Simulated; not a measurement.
# AlSiH3BrNO: how energies converge with the basis set

How large a basis does AlSiH3BrNO need? Two functionals are run in growing sets.

Method: one geometry, several basis sets; program: unnamed code, Gaussian basis.

Levels to be run: PBE0-D4/def2-SVP; ωB97M-V/def2-SVP; PBE0-D4/def2-QZVPP; ωB97M-V/def2-QZVPP; the functionals' def2-TZVPP values are taken from earlier runs.

## Step 1: Structure used throughout

The geometry comes from an earlier relaxation with PBE0-D4/def2-TZVP; it is a stationary point, not always the lowest conformer.

SMILES `N[Si]1(Br)[O][AlH]1`, 8 atoms, charge 0, spin multiplicity 1.

Atoms are counted from 1 here; the program's logs count them from 0.

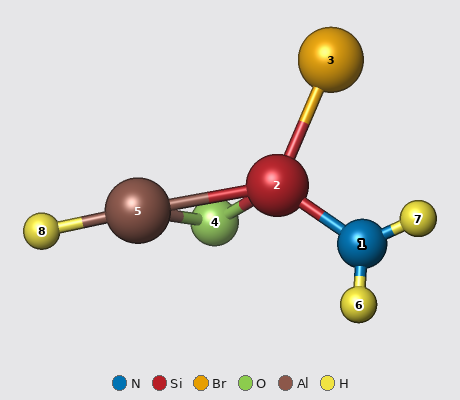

The geometry (nitrogen blue, silicon red, bromine amber, oxygen green, aluminium brown, hydrogen yellow); atoms are numbered from 1 in the order of the file.

Geometry (Å):

```mol
AlBrH3NOSi
  3D, bonds by distance, orders not assigned

  8  8  0  0  0  0  0  0  0  0999 V2000
   -0.4778    0.7304    1.3915 N   0  0
    0.3762   -0.0845    0.1807 Si  0  0
    2.1213   -0.9438    1.2771 Br  0  0
   -0.4992   -1.1762   -0.7111 O   0  0
    0.1190   -0.2630   -2.0762 Al  0  0
   -1.3274    1.2372    1.2094 H   0  0
   -0.0792    0.9195    2.2950 H   0  0
   -0.1407   -0.4767   -3.6222 H   0  0
  1  2  8  0
  2  3  8  0
  2  4  8  0
  4  5  8  0
  1  6  8  0
  1  7  8  0
  5  8  8  0
  2  5  8  0
M  END
```

## Step 2: PBE0-D4 in def2-SVP

The input, in.yaml:

```yaml
crystal:
  periodic: [false, false, false]
  atoms:
    - {symbol: N, position_ang: [-0.477810, 0.730436, 1.391545]}
    - {symbol: Si, position_ang: [0.376186, -0.084464, 0.180699]}
    - {symbol: Br, position_ang: [2.121282, -0.943785, 1.277097]}
    - {symbol: O, position_ang: [-0.499214, -1.176244, -0.711090]}
    - {symbol: Al, position_ang: [0.119014, -0.262989, -2.076154]}
    - {symbol: H, position_ang: [-1.327425, 1.237223, 1.209361]}
    - {symbol: H, position_ang: [-0.079185, 0.919451, 2.295018]}
    - {symbol: H, position_ang: [-0.140747, -0.476728, -3.622174]}
basis:
  gaussian: {orbitals: def2-SVP}
hamiltonian: {xc: pbe0, dispersion: d4}
output: {orbitals: {seedname: orbitals}}
```

The run is started by

```bash
$ dft run in.yaml --threads 4 --pin off --events-out ev --progress --plain --max-ram 10444MiB
```

After this run come: ωB97M-V in def2-SVP; PBE0-D4 in def2-QZVPP; ωB97M-V in def2-QZVPP.

Before running them: what should the planned runs give, taken together? Wanted: PBE0-D4: double and triple zeta above quadruple; ωB97M-V: double and triple zeta above quadruple.

As calculated:

| quantity | value |
| --- | --- |
| PBE0-D4: double and triple zeta above quadruple | 20.47, 2.13 eV |
| ωB97M-V: double and triple zeta above quadruple | 20.41, 2.04 eV |

What this shows: For PBE0-D4 the step from double to triple zeta gains 18.34 eV and the next only 2.13 eV. Total energies overstate the basis error of differences, where much of it tends to cancel.

Wall-clock times with 8 atoms in the input: PBE0-D4/def2-SVP single point, 0.85 s; PBE0-D4/def2-TZVPP single point, 2.1 s; wB97M-V/def2-SVP single point, 2.9 s; PBE0-D4/def2-QZVPP single point, 6.5 s; wB97M-V/def2-TZVPP single point, 6.5 s; wB97M-V/def2-QZVPP single point, 13 s. They ran on 4 threads (processor not recorded). The times give a sense of scale, and aren't a controlled comparison. The program was a development build.
